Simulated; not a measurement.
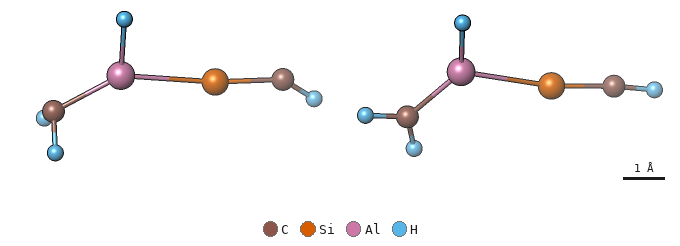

Two geometries of C₂H₄AlSi (charge −1), drawn at one scale. One is the start of a relaxation, the other its converged end. The picture is a ball-and-stick view, seen at a tilt.

The calculation used RKS PBE0-D4/def2-TZVPD. Set-up: force threshold 0.005 eV/Å; at most 200 steps.

Question: Which of the two is the end point?

Answer: The right one is the relaxed one. The atom that moves furthest after the best rigid fit is an H atom (1.21 Å). Largest moves by element: H 1.21 Å, C 0.40 Å, Al 0.24 Å, Si 0.16 Å. Near-neighbour distances that change, for instance: C–Si 1.700 → 1.614 Å, Al–C 1.890 → 1.822 Å, Al–H 1.663 → 1.601 Å, Al–Si 2.429 → 2.464 Å. Bond angles that change, for instance: Si–C–H 142.2° → 174.0°, Si–Al–C 141.4° → 116.2°, Al–C–H 110.5° → 124.4°. The energy falls by 1.290 eV in 13 accepted moves (14 points after the start). The largest force component goes from 2.6 to 0.0028 eV/Å. The line search rejected the trial step at point 6 of the run, counted from 0. Cost: 84 s on 2 threads of Arm Neoverse V1, on a shared host.
